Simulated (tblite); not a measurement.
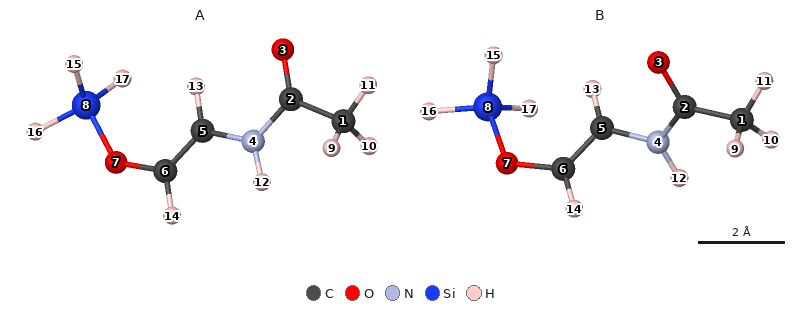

Two geometries of C$_{4}$H$_{9}$NO$_{2}$Si, drawn at one scale. One is the start of a relaxation, the other its converged end. Style: ball-and-stick. Shown at a tilt.

These are results of GFN2-xTB geometry optimisation, gas phase (tblite), not measurements. 

Which of the two is the end point?

Answer. Structure A is the relaxed one. The energy falls by 28.6 kcal/mol in 108 geometry steps. The largest move after the best rigid fit is that of H12, 1.16 Å. By element the largest moves are H 1.16 Å, O 1.14 Å, N 0.47 Å, C 0.32 Å, Si 0.06 Å. Among the contacts that change: O7–Si8 1.743 → 1.631 Å, C2–O3 1.293 → 1.209 Å, C2–N4 1.441 → 1.367 Å, N4–C5 1.445 → 1.390 Å. Bond angles that change, for instance: O7–Si8–H16 112.4° → 98.3°, C6–O7–Si8 120.1° → 132.4°, N4–C5–C6 113.9° → 123.7°. Among other motions, groups turn about N4–C5 by about 60°, C1–C2 by about 35°. The run took 1.2 s on 1 thread of Arm Neoverse N1 (shared host).
